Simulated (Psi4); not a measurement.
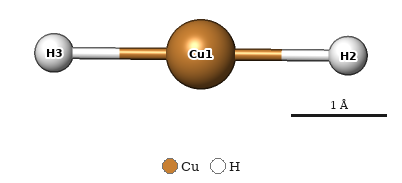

*The input geometry (ball-and-stick view, seen on its broad side; atoms are numbered from 1 in the order of the input). Sticks mark near contacts.*

Run report: CuH₂ (charge −1), field calculation

System: CuH₂, charge −1, SMILES [H][Cu-][H].
Method: LCCD/6-31G**, RHF, in an applied electric field (Psi4 1.11).

Some settings of this run were made unusual or wrong on purpose. The geometry comes from this level: GFN2-xTB.

Input (job.py):
```python
import psi4

psi4.set_memory(1600000000)
psi4.set_num_threads(1)
psi4.set_output_file('cuh2.out', False)

with open('cuh2.xyz') as f:
    atoms = ''.join(f.readlines()[2:])
geom = psi4.geometry('-1 1\n' + atoms + 'symmetry c1\nno_reorient\nno_com')

options = {'scf_type': 'direct', 'cc_type': 'conv', 'perturb_h': True, 'perturb_with': 'dipole', 'perturb_dipole': [0.005, 0.0, 0.0], 'num_frozen_docc': 15}
psi4.set_options(options)

e = psi4.energy('lccd/6-31G**')
print(f'total energy {e:.8f} hartree = {e * 27.211386:.5f} eV')
```

File cuh2.xyz:
```
3
CuH2
Cu     0.000160     0.000090     0.000010
H     -0.017570    -0.021680     1.552660
H      0.017410     0.021590    -1.552670
```

Run as:
```bash
python job.py
```

What the program printed:
```
Psi4 1.11 release

   => Loading Basis Set <=

    Name: 6-31G**
    Role: ORBITAL
    Keyword: BASIS

         ---------------------------------------------------------
                                   SCF
                              RHF Reference
                        1 Threads,   1525 MiB Core
         ---------------------------------------------------------

  ==> Geometry <==

    Molecular point group: c1
    Full point group: C1

    Geometry (in Angstrom), charge = -1, multiplicity = 1:

       Center              X                  Y                   Z               Mass
    ------------   -----------------  -----------------  -----------------  -----------------
         CU           0.000160000000     0.000090000000     0.000010000000    62.929597720000
         H           -0.017570000000    -0.021680000000     1.552660000000     1.007825032230
         H            0.017410000000     0.021590000000    -1.552670000000     1.007825032230

  Running in c1 symmetry.

  Rotational constants: A = 7873734.93542  B =      3.46806  C =      3.46806 [cm^-1]
  Rotational constants: A = 236048634993.12579  B = 103969.78085  C = 103969.73505 [MHz]
  Nuclear repulsion =   19.934734110018081

  Charge       = -1
  Multiplicity = 1
  Electrons    = 32
  Nalpha       = 16
  Nbeta        = 16

  ==> Algorithm <==

  SCF Algorithm Type is DIRECT.
  DIIS enabled.
  MOM disabled.
  Fractional occupation disabled.
  Guess Type is SAD.
  Energy threshold   = 1.00e-08
  Density threshold  = 1.00e-08
  Integral threshold = 1.00e-12

  ==> Primary Basis <==

  Basis Set: 6-31G**
    Blend: 6-31G**
    Number of shells: 18
    Number of basis functions: 49
    Number of Cartesian functions: 49
    Spherical Harmonics?: false
    Max angular momentum: 3

   => Loading Basis Set <=

    Name: (6-31G** AUX)
    Role: JKFIT
    Keyword: DF_BASIS_SCF

  Starting with a DF guess...

  ==> Integral Setup <==

  DFHelper Memory: AOs need 0.011 GiB; user supplied 1.118 GiB.
  SCF_SUBTYPE=INCORE selected. In-core MEM_DF algorithm will be used.
  Using in-core AOs.

  ==> MemDFJK: Density-Fitted J/K Matrices <==

    J tasked:                   Yes
    K tasked:                   Yes
    wK tasked:                   No
    Memory [MiB]:              1144
    Algorithm:                 Core
    Schwarz Cutoff:           1E-12
    Mask sparsity (%):       0.0000
    Fitting Condition:        1E-10

   => Auxiliary Basis Set <=

  Basis Set: (6-31G** AUX)
    Blend: CC-PVDZ-JKFIT + DEF2-UNIVERSAL-JKFIT
    Number of shells: 76
    Number of basis functions: 427
    Number of Cartesian functions: 427
    Spherical Harmonics?: false
    Max angular momentum: 6

  Perturbing V by 0.005000 mu(x).
  Minimum eigenvalue in the overlap matrix is 1.1954135374E-03.
  Reciprocal condition number of the overlap matrix is 2.7648633551E-04.
    Using symmetric orthogonalization.

  ==> Pre-Iterations <==

  SCF Guess: Superposition of Atomic Densities via on-the-fly atomic UHF (no occupation information).

   -------------------------
    Irrep   Nso     Nmo
   -------------------------
     A         49      49
   -------------------------
    Total      49      49
   -------------------------

  ==> Iterations <==

                           Total Energy        Delta E     RMS |[F,P]|

   @DF-RHF iter SAD: -1636.33130575736732   -1.63633e+03   0.00000e+00
   @DF-RHF iter   1: -1637.20727990837486   -8.75974e-01   6.76229e-02 DIIS/ADIIS
   @DF-RHF iter   2: -1606.08475529274983    3.11225e+01   1.36931e-01 ADIIS
   @DF-RHF iter   3: -1639.46042223381460   -3.33757e+01   2.52771e-02 DIIS/ADIIS
   @DF-RHF iter   4: -1639.71303088234595   -2.52609e-01   5.69265e-03 DIIS/ADIIS
   @DF-RHF iter   5: -1639.72908425986952   -1.60534e-02   8.82121e-04 DIIS/ADIIS
   @DF-RHF iter   6: -1639.72984114743235   -7.56888e-04   1.73095e-04 DIIS/ADIIS
   @DF-RHF iter   7: -1639.72989840200216   -5.72546e-05   7.99842e-05 DIIS
   @DF-RHF iter   8: -1639.72990901088269   -1.06089e-05   9.94959e-06 DIIS
   @DF-RHF iter   9: -1639.72990909951818   -8.86355e-08   1.88880e-06 DIIS
   @DF-RHF iter  10: -1639.72990911510124   -1.55831e-08   5.91138e-07 DIIS
   @DF-RHF iter  11: -1639.72990911713714   -2.03590e-09   1.50303e-07 DIIS
   @DF-RHF iter  12: -1639.72990911718216   -4.50200e-11   2.51625e-08 DIIS
   @DF-RHF iter  13: -1639.72990911718739   -5.22959e-12   1.01197e-08 DIIS
   @DF-RHF iter  14: -1639.72990911718693    4.54747e-13   1.83126e-09 DIIS

  DF guess converged.

  ==> DirectJK: Integral-Direct J/K Matrices <==

    J tasked:                  Yes
    K tasked:                  Yes
    wK tasked:                  No
    Integrals threads:           1
    Screening Type:           CSAM
    Screening Cutoff:        1E-12
    Incremental Fock:           No

   @RHF iter  15: -1639.73001086257455   -1.63973e+03   1.35176e-06 DIIS
   @RHF iter  16: -1639.73001086351132   -9.36780e-10   4.82947e-07 DIIS
   @RHF iter  17: -1639.73001086353975   -2.84217e-11   4.16321e-07 DIIS
   @RHF iter  18: -1639.73001086361842   -7.86713e-11   4.41206e-08 DIIS
   @RHF iter  19: -1639.73001086362365   -5.22959e-12   2.17069e-08 DIIS
   @RHF iter  20: -1639.73001086362206    1.59162e-12   1.81892e-09 DIIS
  Energy and wave function converged.

  ==> Post-Iterations <==

    Orbital Energies [Eh]
    ---------------------

    Doubly Occupied:

       1A   -328.516826     2A    -40.572695     3A    -35.376675
       4A    -35.370816     5A    -35.370813     6A     -4.751876
       7A     -3.068797     8A     -3.060853     9A     -3.060850
      10A     -0.235341    11A     -0.228080    12A     -0.228079
      13A     -0.214062    14A     -0.214062    15A     -0.127327
      16A     -0.085284

    Virtual:

      17A      0.245933    18A      0.246464    19A      0.351731
      20A      0.365027    21A      0.530666    22A      0.563345
      23A      0.563744    24A      0.760211    25A      1.412667
      26A      1.460099    27A      1.739384    28A      1.900230
      29A      1.974386    30A      1.974426    31A      2.384193
      32A      2.384198    33A      2.449365    34A      2.449375
      35A      2.476083    36A      2.715373    37A      2.715373
      38A      2.817278    39A      2.981255    40A      2.981265
      41A      2.998524    42A      2.998524    43A      2.999897
      44A      2.999897    45A      3.311454    46A      3.311472
      47A      3.877924    48A      4.111376    49A     40.860108

    Final Occupation by Irrep:
              A
    DOCC [    16 ]
    NA   [    16 ]
    NB   [    16 ]

  @RHF Final Energy: -1639.73001086362206

   => Energetics <=

    Nuclear Repulsion Energy =             19.9347341100180806
    One-Electron Energy =               -2338.3646168275968193
    Two-Electron Energy =                 678.6998718539567790
    Total Energy =                      -1639.7300108636222831

Computation Completed

Properties will be evaluated at   0.000000,   0.000000,   0.000000 [a0]

Properties computed using the SCF density matrix

 Multipole Moments:

 ------------------------------------------------------------------------------------
     Multipole            Electronic (a.u.)      Nuclear  (a.u.)        Total (a.u.)
 ------------------------------------------------------------------------------------

 L = 1.  Multiply by 2.5417464519 to convert [e a0] to [Debye]
 Dipole X            :         -0.2760287            0.0084660           -0.2675627
 Dipole Y            :         -0.0046761            0.0047621            0.0000860
 Dipole Z            :         -0.0015985            0.0005291           -0.0010694
 Magnitude           :                                                    0.2675648

 ------------------------------------------------------------------------------------

	total time  =          3 seconds =       0.05 minutes
 MINTS: Wrapper to libmints.

   Calculation information:
      Number of threads:                 1
      Number of atoms:                   3
      Number of AO shells:              18
      Number of SO shells:              18
      Number of primitives:             53
      Number of atomic orbitals:        49
      Number of basis functions:        49

      Number of irreps:                  1
      Integral cutoff                 1.00e-12
      Number of functions per irrep: [  49 ]

 OEINTS: Overlap, kinetic, potential, dipole, and quadrupole integrals
         stored in file 35.

      Computing two-electron integrals...done
      Computed 480728 non-zero two-electron integrals.
        Stored in file 33.

        ==> Transform all two-electron integrals <==

	Presorting SO-basis two-electron integrals.
	Sorting File: SO Ints (nn|nn) nbuckets = 1
	Constructing frozen core operators
	Starting first half-transformation.
	Sorting half-transformed integrals.
	First half integral transformation complete.
	Starting second half-transformation.
	Two-electron integral transformation complete.

	total time  =          0 seconds =       0.00 minutes

        **********************************************************
        *                                                        *
        *                   CCSD Integral Sort                   *
        *                                                        *
        **********************************************************

        CC integral sort will use                     14.41 mb

        Number of (ab|cd) temporary files:                2
        Number of (ab|ci) temporary files:                3
        Starting temporary file number:                 270

        Initial sort........done.

        Sort (IJ|KL)........done.
        Sort (IJ|KA) 1/2....done.
        Sort (IJ|KA) 2/2....done.
        Sort (IA|JB)........done.
        Sort (IJ|AB)........done.
        Sort (IA|BC) 1/3....done.
        Sort (IA|BC) 2/3....done.
        Sort (IA|BC) 3/3....done.
        Sort (AB|CD) 1/2....done.
        Sort (AB|CD) 2/2....done.

	total time  =          0 seconds =       0.00 minutes

        *******************************************************
        *                                                     *
        *                       CEPA(0)                       *
        *        Coupled Electron Pair Approximation          *
        *                  (Linearized CCD)                   *
        *                                                     *
        *                                                     *
        *******************************************************

  ==> Input parameters <==

        Freeze core orbitals?                 yes
        Use frozen natural orbitals?           no
        r_convergence:                  1.000e-07
        e_convergence:                  1.000e-06
        Number of DIIS vectors:                 8
        Number of frozen core orbitals:        15
        Number of active occupied orbitals:     1
        Number of active virtual orbitals:     33
        Number of frozen virtual orbitals:      0

  ==> Memory <==

        available memory =                           1525.88 mb
        minimum memory requirements for QCISD =         0.04 mb
        (T) algorithm:                                  0.02 mb (low-memory)
        memory requirements for QCISD(T) =              0.02 mb

  ==> Define tiling <==

        v(ab,cd) diagrams will be evaluated in   1 blocks.
        v(ab,ci) diagrams will be evaluated in   1 blocks over ov2.
        v(ab,ci) diagrams will be evaluated in   1 blocks over ov.

  Allocate cpu memory (     2.44 mb).....done.
  Initialize cpu memory..................done.

  Begin CEPA(0) iterations

   Iter  DIIS          Energy       d(Energy)          |d(T)|     time
      0   0 1   -0.0152438252   -0.0152438252    0.1053543037        0
      1   1 1   -0.0193454814   -0.0041016562    0.0351769056        0
      2   2 1   -0.0214136982   -0.0020682168    0.0143478114        1
      3   3 1   -0.0218249144   -0.0004112162    0.0013816513        0
      4   4 1   -0.0218292043   -0.0000042899    0.0002591210        0
      5   5 1   -0.0218293601   -0.0000001559    0.0000640990        0
      6   6 1   -0.0218293710   -0.0000000109    0.0000148193        0
      7   7 1   -0.0218293715   -0.0000000005    0.0000024612        0
      8   8 1   -0.0218293716   -0.0000000000    0.0000004560        0
      9   8 2   -0.0218293716   -0.0000000000    0.0000000961        0

  CEPA(0) iterations converged!

  CEPA(0) variational energy:      -0.021829371563
  CEPA(0) transition energy:       -0.021829371369

        OS SCS-MP2 correlation energy:          -0.018292590226
        SS SCS-MP2 correlation energy:          -0.000000000000
        SCS-MP2 correlation energy:             -0.018292590226
      * SCS-MP2 total energy:                -1639.748303453848

        OS MP2 correlation energy:              -0.015243825188
        SS MP2 correlation energy:              -0.000000000000
        MP2 correlation energy:                 -0.015243825188
      * MP2 total energy:                    -1639.745254688811

        OS CEPA(0) correlation energy:          -0.021829371369
        SS CEPA(0) correlation energy:          -0.000000000000
        CEPA(0) correlation energy:             -0.021829371563
      * CEPA(0) total energy:                -1639.751840235185

  Total time for CEPA(0) iterations:       0.05 s (user)
                                        0.07 s (system)
                                           1 s (total)

  Time per iteration:                   0.01 s (user)
                                        0.01 s (system)
                                        0.11 s (total)

	total time  =          1 seconds =       0.02 minutes
```

Standard output:
```
total energy -1639.75184024 hartree = -44619.92027 eV
```

Outcome:

- outcome: converged
- total energy: −1639.751840 hartree
- SCF energy: −1639.730011 hartree
- MP2 energy: −1639.745255 hartree
- correlation energy: −0.021829 hartree
- basis functions: 49
- HOMO of the SCF reference: −2.32 eV
- LUMO of the SCF reference: 6.69 eV
- hardware: 1 thread of Intel Xeon @ 2.50GHz (Skylake/Cascade Lake), 192 GiB of memory available, shared host
- wall time: 6.3 s
- peak memory: 0.22 GiB

Diagnosis:

Some settings of this run were drawn to be unusual or wrong (num_frozen_docc set to 15). It converged; results that depend on the unusual settings are not reference values.
